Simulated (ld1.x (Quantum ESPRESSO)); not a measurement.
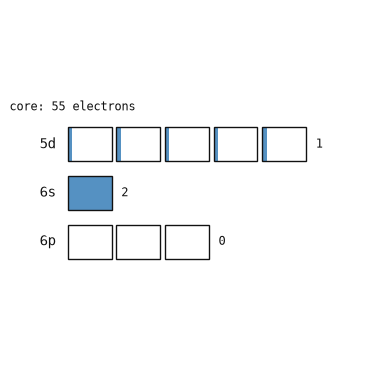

*The valence shells of the reference configuration: a box for each of the 2l + 1 orbitals, shaded by the share of the shell that is filled, with the electron count at the right.*

# Pseudopotential generation for Ce (part 1 of 2)

Cerium (Ce, Z = 58), core [Xe] 4f1, reference valence 5d1 6s2 6p0, valence charge 3. Computed at this level: TM potential, revPBE, scalar-relativistic, made with ld1.x (Quantum ESPRESSO) 7.5.

Input:
```
 &input
   title='Ce', zed=58., rel=1, dft='REVPBE', iswitch=3,
   config='[Xe] 4f1 5d1 5f-2 6s2 6p0',
   nld=4, rlderiv=4.85, eminld=-2.0, emaxld=5.0, deld=0.02
 /
 &inputp
   pseudotype=2, tm=.true., lloc=0,
   nlcc=.false.,
   file_pseudopw='Ce.UPF', file_wfcaegen='ae.wfc', file_wfcncgen='nc.wfc', file_beta='beta', file_chi='chi'
 /
4
6P  2  1   0.00   0.00  4.20  4.20  0.0
5D  3  2   1.00   0.00  3.70  3.70  0.0
5F  4  3  -2.00   0.74  4.45  4.45  0.0
6S  1  0   2.00   0.00  2.95  2.95  0.0
 &test
   configts(1)='5d1 6s2 6p0'
 /
```

Input of the test run:
```
 &input
   title='Ce', zed=58., rel=1, dft='REVPBE', iswitch=2,
   config='[Xe] 4f1 5d1 5f-2 6s2 6p0'
 /
 &test
   file_pseudo='Ce.UPF', nconf=8,
   configts(1)='5d1 6s2 6p0',
   configts(2)='5d1 6s1 6p0',
   configts(3)='5d1 6s0 6p0',
   configts(4)='5d1 6s1.5 6p0',
   configts(5)='5d1 6s1 6p1',
   configts(6)='5d1 6s0 6p2',
   configts(7)='5d1.5 6s1.5 6p0',
   configts(8)='5d0 6s2 6p0'
 /
```

Launched with:
```bash
ld1.x < Ce.in > Ce.out
```

Log:
```
     Program LD1 v.7.5
     --------------------------- All-electron run ----------------------------

     Ce
     scalar relativistic calculation

     atomic number is 58.00
     dft =REVPBE   lsd =0 sic =0 latt =0  beta=0.20 tr2=1.0E-14
     Exchange-correlation= REVPBE
                           (   1   4   4   4   0   0   0)
     mesh =1255 r(mesh) = 100.94310 a.u. xmin = -7.00 dx = 0.01250
     1 Ry =  13.60569312 eV, c = 137.03599908

     n l     nl                  e(Ry)          e(Ha)          e(eV)
     1 0     1S 1( 2.00)     -2959.9786     -1479.9893    -40272.5603
     2 0     2S 1( 2.00)      -473.9372      -236.9686     -6448.2435
     2 1     2P 1( 6.00)      -424.4111      -212.2055     -5774.4070
     3 0     3S 1( 2.00)      -102.0581       -51.0290     -1388.5707
     3 1     3P 1( 6.00)       -86.3109       -43.1555     -1174.3197
     4 0     4S 1( 2.00)       -20.6541       -10.3271      -281.0134
     4 1     4P 1( 6.00)       -15.5149        -7.7575      -211.0915
     3 2     3D 1(10.00)       -63.9621       -31.9811      -870.2488
     5 0     5S 1( 2.00)        -2.9824        -1.4912       -40.5782
     5 1     5P 1( 6.00)        -1.7069        -0.8535       -23.2237
     4 2     4D 1(10.00)        -8.1207        -4.0603      -110.4871
     4 3     4F 1( 1.00)        -0.3934        -0.1967        -5.3525
     5 2     5D 1( 1.00)        -0.2223        -0.1112        -3.0250
     6 0     6S 1( 2.00)        -0.2721        -0.1360        -3.7017
     6 1     6P 1( 0.00)        -0.0981        -0.0490        -1.3343

     final scf error:  5.2E-15 reached in  31 iterations

     Etot =  -17721.456332 Ry,   -8860.728166 Ha, -241112.696546 eV

     Ekin =   18784.114466 Ry,    9392.057233 Ha,  255570.897013 eV
     Encl =  -42926.813120 Ry,  -21463.406560 Ha, -584049.046066 eV
     Eh   =    6840.181606 Ry,    3420.090803 Ha,   93065.411834 eV
     Exc  =    -418.939283 Ry,    -209.469642 Ha,   -5699.959328 eV

     normalization and overlap integrals

     s(1S/1S) =  1.000000  <r> =   0.0246  <r2> =    0.0008  r(max) =   0.0158
     s(2S/2S) =  1.000000  <r> =   0.1052  <r2> =    0.0131  r(max) =   0.0887
     s(2P/2P) =  1.000000  <r> =   0.0924  <r2> =    0.0104  r(max) =   0.0717
     s(3S/3S) =  1.000000  <r> =   0.2786  <r2> =    0.0887  r(max) =   0.2534
     s(3P/3P) =  1.000000  <r> =   0.2767  <r2> =    0.0887  r(max) =   0.2502
     s(4S/4S) =  1.000000  <r> =   0.6373  <r2> =    0.4580  r(max) =   0.5928
     s(4P/4P) =  1.000000  <r> =   0.6747  <r2> =    0.5174  r(max) =   0.6154
     s(3D/3D) =  1.000000  <r> =   0.2536  <r2> =    0.0758  r(max) =   0.2049
     s(5S/5S) =  1.000000  <r> =   1.5179  <r2> =    2.5872  r(max) =   1.3697
     s(5P/5P) =  1.000000  <r> =   1.7587  <r2> =    3.5047  r(max) =   1.5520
     s(4D/4D) =  1.000000  <r> =   0.7442  <r2> =    0.6420  r(max) =   0.6551
     s(4F/4F) =  1.000000  <r> =   1.1051  <r2> =    1.6268  r(max) =   0.7061
     s(5D/5D) =  1.000000  <r> =   2.9514  <r2> =   10.5623  r(max) =   2.1480
     s(6S/6S) =  1.000000  <r> =   4.3631  <r2> =   21.5634  r(max) =   3.7699
     s(6P/6P) =  1.000000  <r> =   5.9986  <r2> =   41.4348  r(max) =   4.9016

     ------------------------ End of All-electron run ------------------------

     --------------------- Generating NC pseudopotential ---------------------

      Generating local pot.: lloc=0, matching radius rcloc =   2.9500

      Wfc   6P  rcut= 4.219  Using Troullier-Martins method

      Wfc   5D  rcut= 3.723  Using Troullier-Martins method

      Wfc   5F  rcut= 4.435  Using Troullier-Martins method

     ------------------- End of pseudopotential generation -------------------

     --------------------------- All-electron run ----------------------------

     Ce
     scalar relativistic calculation

     atomic number is 58.00
     dft =REVPBE   lsd =0 sic =0 latt =0  beta=0.20 tr2=1.0E-14
     Exchange-correlation= REVPBE
                           (   1   4   4   4   0   0   0)
     mesh =1255 r(mesh) = 100.94310 a.u. xmin = -7.00 dx = 0.01250
     1 Ry =  13.60569312 eV, c = 137.03599908

     n l     nl                  e(Ry)          e(Ha)          e(eV)
     1 0     1S 1( 2.00)     -2959.9786     -1479.9893    -40272.5603
     2 0     2S 1( 2.00)      -473.9372      -236.9686     -6448.2435
     2 1     2P 1( 6.00)      -424.4111      -212.2055     -5774.4070
     3 0     3S 1( 2.00)      -102.0581       -51.0290     -1388.5707
     3 1     3P 1( 6.00)       -86.3109       -43.1555     -1174.3197
     4 0     4S 1( 2.00)       -20.6541       -10.3271      -281.0134
     4 1     4P 1( 6.00)       -15.5149        -7.7575      -211.0915
     3 2     3D 1(10.00)       -63.9621       -31.9811      -870.2488
     5 0     5S 1( 2.00)        -2.9824        -1.4912       -40.5782
     5 1     5P 1( 6.00)        -1.7069        -0.8535       -23.2237
     4 2     4D 1(10.00)        -8.1207        -4.0603      -110.4871
     4 3     4F 1( 1.00)        -0.3934        -0.1967        -5.3525
     5 2     5D 1( 1.00)        -0.2223        -0.1112        -3.0250
     6 0     6S 1( 2.00)        -0.2721        -0.1360        -3.7017
     6 1     6P 1( 0.00)        -0.0981        -0.0490        -1.3343

     final scf error:  5.2E-15 reached in  31 iterations

     Etot =  -17721.456332 Ry,   -8860.728166 Ha, -241112.696546 eV

     Ekin =   18784.114466 Ry,    9392.057233 Ha,  255570.897013 eV
     Encl =  -42926.813120 Ry,  -21463.406560 Ha, -584049.046066 eV
     Eh   =    6840.181606 Ry,    3420.090803 Ha,   93065.411834 eV
     Exc  =    -418.939283 Ry,    -209.469642 Ha,   -5699.959328 eV

     normalization and overlap integrals

     s(1S/1S) =  1.000000  <r> =   0.0246  <r2> =    0.0008  r(max) =   0.0158
     s(2S/2S) =  1.000000  <r> =   0.1052  <r2> =    0.0131  r(max) =   0.0887
     s(2P/2P) =  1.000000  <r> =   0.0924  <r2> =    0.0104  r(max) =   0.0717
     s(3S/3S) =  1.000000  <r> =   0.2786  <r2> =    0.0887  r(max) =   0.2534
     s(3P/3P) =  1.000000  <r> =   0.2767  <r2> =    0.0887  r(max) =   0.2502
     s(4S/4S) =  1.000000  <r> =   0.6373  <r2> =    0.4580  r(max) =   0.5928
     s(4P/4P) =  1.000000  <r> =   0.6747  <r2> =    0.5174  r(max) =   0.6154
     s(3D/3D) =  1.000000  <r> =   0.2536  <r2> =    0.0758  r(max) =   0.2049
     s(5S/5S) =  1.000000  <r> =   1.5179  <r2> =    2.5872  r(max) =   1.3697
     s(5P/5P) =  1.000000  <r> =   1.7587  <r2> =    3.5047  r(max) =   1.5520
     s(4D/4D) =  1.000000  <r> =   0.7442  <r2> =    0.6420  r(max) =   0.6551
     s(4F/4F) =  1.000000  <r> =   1.1051  <r2> =    1.6268  r(max) =   0.7061
     s(5D/5D) =  1.000000  <r> =   2.9514  <r2> =   10.5623  r(max) =   2.1480
     s(6S/6S) =  1.000000  <r> =   4.3631  <r2> =   21.5634  r(max) =   3.7699
     s(6P/6P) =  1.000000  <r> =   5.9986  <r2> =   41.4348  r(max) =   4.9016

     ------------------------ End of All-electron run ------------------------

     Computing logarithmic derivative in   4.87113
     Computing logarithmic derivative in   4.87113
     Computing the partial wave expansion
       no projector for channel:   0
     R is outside the sphere for l=    1 j= 0.00
     R is outside the sphere for l=    2 j= 0.00
     R is outside the sphere for l=    3 j= 0.00

     ---------------------- Testing the pseudopotential ----------------------

     Ce
     scalar relativistic calculation

     atomic number is 58.00   valence charge is  3.00
     dft =REVPBE   lsd =0 sic =0 latt =0  beta=0.20 tr2=1.0E-14
     mesh =1255 r(mesh) = 100.94310 xmin = -7.00 dx = 0.01250

     n l     nl             e AE (Ry)        e PS (Ry)    De AE-PS (Ry)
     3 2     5D   1( 1.00)       -0.22234       -0.22234        0.00000
     1 0     6S   1( 2.00)       -0.27207       -0.27207       -0.00000
     2 1     6P   1( 0.00)       -0.09807       -0.09807       -0.00000

     eps = 8.4E-15  iter = 20

     Etot =  -17721.456332 Ry,   -8860.728166 Ha, -241112.696546 eV
     Etotps =    -2.590338 Ry,      -1.295169 Ha,     -35.243342 eV

     Ekin =       1.788049 Ry,       0.894024 Ha,      24.327640 eV
     Encl =      -3.959471 Ry,      -1.979736 Ha,     -53.871348 eV
     Ehrt =       2.077604 Ry,       1.038802 Ha,      28.267241 eV
     Ecxc =      -0.892027 Ry,      -0.446014 Ha,     -12.136651 eV
     Epseu=      -1.604492 Ry,      -0.802246 Ha,     -21.830224 eV

     ---------------------- End of pseudopotential test ----------------------
```

Output of the test run (extracts):
```
     ---------------------- Testing the pseudopotential ----------------------

     Ce
     scalar relativistic calculation

     atomic number is 58.00   valence charge is  3.00
     dft =REVPBE   lsd =0 sic =0 latt =0  beta=0.20 tr2=1.0E-14
     mesh =1255 r(mesh) = 100.94310 xmin = -7.00 dx = 0.01250

     n l     nl             e AE (Ry)        e PS (Ry)    De AE-PS (Ry)
     3 2     5D   1( 1.00)       -0.22234       -0.22234        0.00000
     1 0     6S   1( 2.00)       -0.27207       -0.27207       -0.00000
     2 1     6P   1( 0.00)       -0.09807       -0.09807       -0.00000

     eps = 8.3E-15  iter = 20

     Etot =  -17721.456332 Ry,   -8860.728166 Ha, -241112.696547 eV
     Etotps =    -2.590338 Ry,      -1.295169 Ha,     -35.243342 eV

     Ekin =       1.788049 Ry,       0.894024 Ha,      24.327640 eV
     Encl =      -3.959471 Ry,      -1.979736 Ha,     -53.871348 eV
     Ehrt =       2.077604 Ry,       1.038802 Ha,      28.267241 eV
     Ecxc =      -0.892027 Ry,      -0.446014 Ha,     -12.136651 eV
     Epseu=      -1.604492 Ry,      -0.802246 Ha,     -21.830224 eV

     ---------------------- End of pseudopotential test ----------------------

     ---------------------- Testing the pseudopotential ----------------------

     Ce
     scalar relativistic calculation

     atomic number is 58.00   valence charge is  3.00
     dft =REVPBE   lsd =0 sic =0 latt =0  beta=0.20 tr2=1.0E-14
     mesh =1255 r(mesh) = 100.94310 xmin = -7.00 dx = 0.01250

     n l     nl             e AE (Ry)        e PS (Ry)    De AE-PS (Ry)
     3 2     5D   1( 1.00)       -0.62486       -0.62855        0.00370
     1 0     6S   1( 1.00)       -0.61610       -0.61734        0.00124
     2 1     6P   1( 0.00)       -0.39638       -0.39717        0.00079

     eps = 2.6E-15  iter = 15

     Etot =  -17721.015417 Ry,   -8860.507708 Ha, -241106.697586 eV
     Etotps =    -2.148307 Ry,      -1.074154 Ha,     -29.229208 eV
     dEtot_ae =       0.440915 Ry
     dEtot_ps =       0.442031 Ry,   Delta E=      -0.001115 Ry

     Ekin =       1.841684 Ry,       0.920842 Ha,      25.057386 eV
     Encl =      -2.635655 Ry,      -1.317827 Ha,     -35.859908 eV
     Ehrt =       1.073248 Ry,       0.536624 Ha,      14.602281 eV
     Ecxc =      -0.610019 Ry,      -0.305009 Ha,      -8.299727 eV
     Epseu=      -1.817566 Ry,      -0.908783 Ha,     -24.729240 eV

     ---------------------- End of pseudopotential test ----------------------

     ---------------------- Testing the pseudopotential ----------------------

     Ce
     scalar relativistic calculation

     atomic number is 58.00   valence charge is  3.00
     dft =REVPBE   lsd =0 sic =0 latt =0  beta=0.20 tr2=1.0E-14
     mesh =1255 r(mesh) = 100.94310 xmin = -7.00 dx = 0.01250

     n l     nl             e AE (Ry)        e PS (Ry)    De AE-PS (Ry)
     3 2     5D   1( 1.00)       -1.08650       -1.08531       -0.00119
     1 0     6S   1( 0.00)       -1.00489       -0.97075       -0.03414  !
     2 1     6P   1( 0.00)       -0.74147       -0.71101       -0.03046  !

     eps = 8.9E-15  iter = 15

     Etot =  -17720.210561 Ry,   -8860.105281 Ha, -241095.746970 eV
     Etotps =    -1.354437 Ry,      -0.677218 Ha,     -18.428053 eV
     dEtot_ae =       1.245771 Ry
     dEtot_ps =       1.235901 Ry,   Delta E=       0.009870 Ry

     Ekin =       1.878555 Ry,       0.939277 Ha,      25.559037 eV
     Encl =      -1.153984 Ry,      -0.576992 Ha,     -15.700747 eV
     Ehrt =       0.360245 Ry,       0.180122 Ha,       4.901382 eV
     Ecxc =      -0.344335 Ry,      -0.172168 Ha,      -4.684921 eV
     Epseu=      -2.094917 Ry,      -1.047459 Ha,     -28.502804 eV

     ---------------------- End of pseudopotential test ----------------------

     ---------------------- Testing the pseudopotential ----------------------

     Ce
     scalar relativistic calculation

     atomic number is 58.00   valence charge is  3.00
     dft =REVPBE   lsd =0 sic =0 latt =0  beta=0.20 tr2=1.0E-14
     mesh =1255 r(mesh) = 100.94310 xmin = -7.00 dx = 0.01250

     n l     nl             e AE (Ry)        e PS (Ry)    De AE-PS (Ry)
     3 2     5D   1( 1.00)       -0.41575       -0.41711        0.00136
     1 0     6S   1( 1.50)       -0.43949       -0.44066        0.00117
     2 1     6P   1( 0.00)       -0.24202       -0.24278        0.00077

     eps = 8.2E-15  iter = 12

     Etot =  -17721.278915 Ry,   -8860.639457 Ha, -241110.282660 eV
     Etotps =    -2.412601 Ry,      -1.206300 Ha,     -32.825105 eV
     dEtot_ae =       0.177417 Ry
     dEtot_ps =       0.177737 Ry,   Delta E=      -0.000320 Ry

     Ekin =       1.821159 Ry,       0.910579 Ha,      24.778128 eV
     Encl =      -3.321775 Ry,      -1.660888 Ha,     -45.195056 eV
     Ehrt =       1.547529 Ry,       0.773765 Ha,      21.055209 eV
     Ecxc =      -0.753298 Ry,      -0.376649 Ha,     -10.249135 eV
     Epseu=      -1.706216 Ry,      -0.853108 Ha,     -23.214250 eV

     ---------------------- End of pseudopotential test ----------------------
```

(Continued in part 2.) Outcome of the run: generated.

Time and hardware: the run behind this took 2.2 s of wall time on one thread (processor not recorded).
